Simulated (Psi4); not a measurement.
**Single-point calculation of CH$_{4}$FGeN**

- system: CH$_{4}$FGeN, multiplicity 3, SMILES N=[C](F)[GeH3]
- method: wB97M-V/6-31G*, UKS (Psi4 1.11)

The geometry is that of the parent species in another charge or spin state. The geometry comes from this level: PBE0-D4/def2-TZVP.

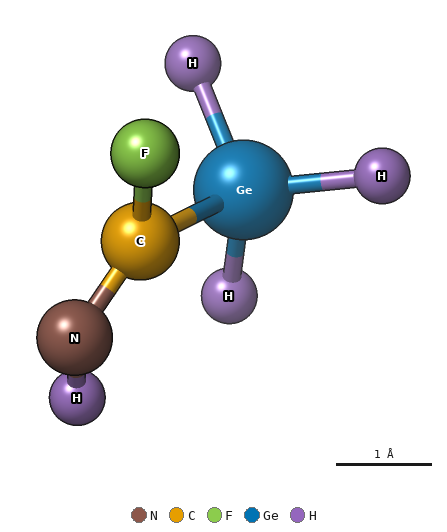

*The structure as given in the input (ball-and-stick view, seen at a tilt). Sticks mark near contacts.*

The input (job.py)
```python
import psi4

psi4.set_memory(2200000000)
psi4.set_num_threads(1)
psi4.set_output_file('run.log', False)

mol = psi4.geometry("""
0 3
N      1.895900     0.222300    -0.348500
C      0.908100     0.027300     0.385600
F      1.137400    -0.127100     1.702400
Ge    -1.019900    -0.103800    -0.035500
H      1.617200     0.325400    -1.319900
H     -1.766200     1.006900     0.710300
H     -1.149700     0.071600    -1.553900
H     -1.530700    -1.479600     0.403700
symmetry c1
""")

options = {'reference': 'uks', 'puream': True, 'e_convergence': 1e-09, 'd_convergence': 1e-08, 'scf_type': 'pk', 'dft_radial_points': 99, 'dft_spherical_points': 590, 'maxiter': 100}
psi4.set_options(options)

energy_value = psi4.energy("wb97m-v/6-31G*")
print(f'wb97m-v/6-31G* energy: {energy_value:.10f} Eh')
```

Command:
```bash
python job.py
```

What the program printed
```
h
    h
    h

    -----------------------------------------------------------------------

    Memory:     2.0 GiB
    Threads:    1
                ecpint, einsums, f̶o̶r̶t̶e̶, gauxc, gcp, g̶d̶m̶a̶, geometric, g̶p̶u̶_̶d̶f̶c̶c̶,
                i̶n̶t̶e̶g̶r̶a̶t̶o̶r̶x̶x̶, i̶p̶i̶, libefp, m̶d̶i̶, m̶p̶2̶d̶, m̶r̶c̶c̶, ooo,
                o̶p̶e̶n̶f̶e̶r̶m̶i̶o̶n̶p̶s̶i̶4̶, pcmsolver, p̶s̶i̶4̶f̶o̶c̶k̶c̶i̶, p̶s̶i̶x̶a̶s̶,
                p̶y̶e̶i̶n̶s̶u̶m̶s̶, r̶e̶s̶p̶, s̶i̶m̶i̶n̶t̶, s̶n̶s̶m̶p̶2̶,
                v̶2̶r̶d̶m̶_̶c̶a̶s̶s̶c̶f̶

   => Loading Basis Set <=

    Name: 6-31G*
    Role: ORBITAL
    Keyword: BASIS

         ---------------------------------------------------------
                                   SCF
                              UKS Reference
                        1 Threads,   2098 MiB Core
         ---------------------------------------------------------

  ==> Geometry <==

    Molecular point group: c1
    Full point group: C1

    Geometry (in Angstrom), charge = 0, multiplicity = 3:

       Center              X                  Y                   Z               Mass
    ------------   -----------------  -----------------  -----------------  -----------------
         N            2.051969299059     0.276983269800    -0.573724458527    14.003074004430
         C            1.064169299059     0.081983269800     0.160375541473    12.000000000000
         F            1.293469299059    -0.072416730200     1.477175541473    18.998403162730
         GE          -0.863830700941    -0.049116730200    -0.260724458527    73.921177761000
         H            1.773269299059     0.380083269800    -1.545124458527     1.007825032230
         H           -1.610130700941     1.061583269800     0.485075541473     1.007825032230
         H           -0.993630700941     0.126283269800    -1.779124458527     1.007825032230
         H           -1.374630700941    -1.424916730200     0.178475541473     1.007825032230

  Running in c1 symmetry.

  Rotational constants: A =      0.33331  B =      0.09220  C =      0.07425 [cm^-1]
  Rotational constants: A =   9992.37426  B =   2764.16749  C =   2226.07389 [MHz]
  Nuclear repulsion =  257.992179624617791

  Charge       = 0
  Multiplicity = 3
  Electrons    = 58
  Nalpha       = 30
  Nbeta        = 28

  ==> Algorithm <==

  SCF Algorithm Type is PK.
  DIIS enabled.
  MOM disabled.
  Fractional occupation disabled.
  Guess Type is SAD.
  Energy threshold   = 1.00e-09
  Density threshold  = 1.00e-08
  Integral threshold = 1.00e-12

  ==> Primary Basis <==

  Basis Set: 6-31G*
    Blend: 6-31G*
    Number of shells: 38
    Number of basis functions: 82
    Number of Cartesian functions: 88
    Spherical Harmonics?: true
    Max angular momentum: 2

  ==> DFT Potential <==

   => LibXC <=

    Version 7.1.2

   => Composite Functional: WB97M-V <=

    wB97M-V Hyb-GGA Exchange-Correlation Functional

    Deriv               =              1
    GGA                 =           TRUE
    Meta                =           TRUE

    Exchange Hybrid     =           TRUE
    MP2 Hybrid          =          FALSE

   => Exchange-Correlation Functionals <=

    1.0000   wB97M-V exchange-correlation functional

   => Exact (HF) Exchange <=

    0.8500            HF,LR [omega = 0.3000]
    0.1500               HF

   => LibXC Density Thresholds  <==

    XC_HYB_MGGA_XC_WB97M_V:  1.00E-13

   => VV10 Non-Local Parameters <=

    VV10 B              =     6.0000E+00
    VV10 C              =     1.0000E-02

   => Molecular Quadrature <=

    Radial Scheme          =       TREUTLER
    Pruning Scheme         =           NONE
    Nuclear Scheme         =       TREUTLER

    Blocking Scheme        =         OCTREE
    BS radius alpha        =              1
    Pruning alpha          =              1
    Radial Points          =             99
    Spherical Points       =            590
    Total Points           =         445224
    Total Blocks           =           3188
    Max Points             =            256
    Max Functions          =             80
    Weights Tolerance      =       1.00E-15

  ==> Integral Setup <==

  Using in-core PK algorithm.
   Calculation information:
      Number of atoms:                   8
      Number of AO shells:              38
      Number of primitives:            104
      Number of atomic orbitals:        88
      Number of basis functions:        82

      Integral cutoff                 1.00e-12
      Number of threads:                 1

  Performing in-core PK
  Using 17375718 doubles for integral storage.
  We computed 246649 shell quartets total.
  Whereas there are 274911 unique shell quartets.

  Computing range-separated integrals for PK
  We computed 246649 wK shell quartets total.
  Whereas there are 274911 wK unique shell quartets.

  ==> DiskJK: Disk-Based J/K Matrices <==

    J tasked:                  Yes
    K tasked:                  Yes
    wK tasked:                 Yes
    Omega:               3.000E-01
    Memory [MiB]:              344
    Schwarz Cutoff:          1E-12

  Cached 50.0% of DFT collocation blocks in 0.974 [GiB].

  Minimum eigenvalue in the overlap matrix is 5.2019404309E-03.
  Reciprocal condition number of the overlap matrix is 1.1843720811E-03.
    Using symmetric orthogonalization.

  ==> Pre-Iterations <==

  SCF Guess: Superposition of Atomic Densities via on-the-fly atomic UHF (no occupation information).

   -------------------------
    Irrep   Nso     Nmo
   -------------------------
     A         82      82
   -------------------------
    Total      82      82
   -------------------------

  ==> Iterations <==

                        Total Energy        Delta E     RMS |[F,P]|

   @UKS iter SAD: -2267.77213483345531   -2.26777e+03   0.00000e+00
   @UKS iter   1: -2270.00551193403317   -2.23338e+00   3.22378e-02 DIIS/ADIIS
   @UKS iter   2: -2269.37012062528584    6.35391e-01   4.47473e-02 DIIS/ADIIS
   @UKS iter   3: -2271.40389604422217   -2.03378e+00   1.25644e-03 DIIS/ADIIS
   @UKS iter   4: -2271.40708901091512   -3.19297e-03   8.51605e-04 DIIS/ADIIS
   @UKS iter   5: -2271.40931286094246   -2.22385e-03   1.95987e-04 DIIS/ADIIS
   @UKS iter   6: -2271.40952290666382   -2.10046e-04   6.24942e-05 DIIS
   @UKS iter   7: -2271.40956391708050   -4.10104e-05   3.37618e-05 DIIS
   @UKS iter   8: -2271.40957562165477   -1.17046e-05   1.44609e-05 DIIS
   @UKS iter   9: -2271.40957846392121   -2.84227e-06   8.17708e-06 DIIS
   @UKS iter  10: -2271.40957933152276   -8.67602e-07   3.27242e-06 DIIS
   @UKS iter  11: -2271.40957967268105   -3.41158e-07   1.48458e-06 DIIS
   @UKS iter  12: -2271.40957975749870   -8.48177e-08   6.04578e-07 DIIS
   @UKS iter  13: -2271.40957977175685   -1.42581e-08   1.94342e-07 DIIS
   @UKS iter  14: -2271.40957977286553   -1.10867e-09   7.66084e-08 DIIS
   @UKS iter  15: -2271.40957977299513   -1.29603e-10   2.36278e-08 DIIS
   @UKS iter  16: -2271.40957977300468   -9.54969e-12   1.42475e-08 DIIS
   @UKS iter  17: -2271.40957977301150   -6.82121e-12   1.07123e-08 DIIS
   @UKS iter  18: -2271.40957977301787   -6.36646e-12   9.16956e-09 DIIS
  Energy and wave function converged.

  ==> Post-Iterations <==

   Electrons on quadrature grid:
      Nalpha   =   29.9999991515 ; deviation = -8.485e-07
      Nbeta    =   27.9999995214 ; deviation = -4.786e-07
      Ntotal   =   57.9999986729 ; deviation = -1.327e-06

   @Spin Contamination Metric:   5.936444006E-03
   @S^2 Expected:                2.000000000E+00
   @S^2 Observed:                2.005936444E+00
   @S   Expected:                1.000000000E+00
   @S   Observed:                1.000000000E+00

    Orbital Energies [Eh]
    ---------------------

    Alpha Occupied:

       1A   -399.349316     2A    -50.111153     3A    -44.518662
       4A    -44.517763     5A    -44.517459     6A    -24.908626
       7A    -14.560097     8A    -10.428715     9A     -6.437038
      10A     -4.572600    11A     -4.569942    12A     -4.568867
      13A     -1.349772    14A     -1.347042    15A     -1.346202
      16A     -1.343242    17A     -1.342773    18A     -1.339925
      19A     -1.069156    20A     -0.753146    21A     -0.703263
      22A     -0.623761    23A     -0.577845    24A     -0.574201
      25A     -0.505210    26A     -0.462109    27A     -0.448755
      28A     -0.444456    29A     -0.414448    30A     -0.182698

    Alpha Virtual:

      31A      0.090080    32A      0.127370    33A      0.140697
      34A      0.141433    35A      0.182599    36A      0.222207
      37A      0.242160    38A      0.250659    39A      0.277566
      40A      0.337547    41A      0.496940    42A      0.524962
      43A      0.582300    44A      0.654752    45A      0.667336
      46A      0.691775    47A      0.737063    48A      0.781448
      49A      0.802185    50A      0.828164    51A      0.860271
      52A      0.965565    53A      0.974466    54A      1.064138
      55A      1.118263    56A      1.166829    57A      1.167774
      58A      1.365795    59A      1.373583    60A      1.426052
      61A      1.540131    62A      1.584907    63A      1.614459
      64A      1.785099    65A      1.831539    66A      1.845186
      67A      1.965928    68A      1.977900    69A      2.152316
      70A      2.192934    71A      2.417427    72A      2.458936
      73A      2.491798    74A      2.649229    75A      2.750852
      76A      2.952949    77A      3.183815    78A      3.456719
      79A      3.493552    80A      3.563193    81A      3.587044
      82A      3.593826

    Beta Occupied:

       1A   -399.349056     2A    -50.110760     3A    -44.518056
       4A    -44.517399     5A    -44.517011     6A    -24.904910
       7A    -14.538717     8A    -10.418350     9A     -6.436355
      10A     -4.571320    11A     -4.569542    12A     -4.568311
      13A     -1.347247    14A     -1.346192    15A     -1.344238
      16A     -1.342634    17A     -1.342366    18A     -1.330829
      19A     -1.028697    20A     -0.722163    21A     -0.687962
      22A     -0.603632    23A     -0.548207    24A     -0.538056
      25A     -0.460062    26A     -0.443595    27A     -0.432773
      28A     -0.392664

    Beta Virtual:

      29A     -0.107201    30A      0.098178    31A      0.101612
      32A      0.132412    33A      0.146137    34A      0.164550
      35A      0.194007    36A      0.227610    37A      0.251662
      38A      0.263904    39A      0.294622    40A      0.355814
      41A      0.516887    42A      0.546161    43A      0.600992
      44A      0.662361    45A      0.672585    46A      0.707983
      47A      0.763611    48A      0.794567    49A      0.819346
      50A      0.874712    51A      0.895665    52A      0.987210
      53A      1.002834    54A      1.091883    55A      1.132107
      56A      1.173889    57A      1.182788    58A      1.375083
      59A      1.393299    60A      1.446198    61A      1.575405
      62A      1.625359    63A      1.628985    64A      1.834043
      65A      1.871078    66A      1.885335    67A      1.976871
      68A      1.990186    69A      2.164238    70A      2.218228
      71A      2.467006    72A      2.497812    73A      2.534957
      74A      2.693083    75A      2.791323    76A      2.995869
      77A      3.195578    78A      3.458224    79A      3.494450
      80A      3.565542    81A      3.588220    82A      3.596904

    Final Occupation by Irrep:
              A
    DOCC [    28 ]
    SOCC [     2 ]
    NA   [    30 ]
    NB   [    28 ]

  @UKS Final Energy: -2271.40957977301787

   => Energetics <=

    Nuclear Repulsion Energy =            257.9921796246177905
    One-Electron Energy =               -3674.3374816317000295
    Two-Electron Energy =                1225.0190099761991860
    DFT Exchange-Correlation Energy =     -80.3207692683892418
    Empirical Dispersion Energy =           0.0000000000000000
    VV10 Nonlocal Energy =                  0.2374815262548363
    Total Energy =                      -2271.4095797730178674

  UHF NO Occupations:
  HONO-2 :   28  A 1.9985611
  HONO-1 :   29  A 1.0000000
  HONO-0 :   30  A 1.0000000
  LUNO+0 :   31  A 0.0014389
  LUNO+1 :   32  A 0.0007370
  LUNO+2 :   33  A 0.0003243
  LUNO+3 :   34  A 0.0001612

Computation Completed

Properties will be evaluated at   0.000000,   0.000000,   0.000000 [a0]

Properties computed using the SCF density matrix

 Multipole Moments:

 ------------------------------------------------------------------------------------
     Multipole            Electronic (a.u.)      Nuclear  (a.u.)        Total (a.u.)
 ------------------------------------------------------------------------------------

 L = 1.  Multiply by 2.5417464519 to convert [e a0] to [Debye]
 Dipole X            :         -5.2499726            4.8042873           -0.4456854
 Dipole Y            :         -0.5987254            0.6620271            0.0633017
 Dipole Z            :          0.6412967           -1.4420851           -0.8007885
 Magnitude           :                                                    0.9186429

 ------------------------------------------------------------------------------------

	total time  =        224 seconds =       3.73 minutes
```

Standard output
```
wb97m-v/6-31G* energy: -2271.4095797730 Eh
```

Results in brief

| quantity | value |
| --- | --- |
| outcome | converged |
| total energy | −2271.409580 hartree |
| basis functions | 82 |
| ⟨S²⟩ | 2.006 |
| dipole moment | 2.33 D |
| hardware | 1 thread of Intel Xeon (Sapphire Rapids), 64 GiB of memory available, shared host |
| wall time | 3.8 min |
| peak memory | 1.4 GiB |
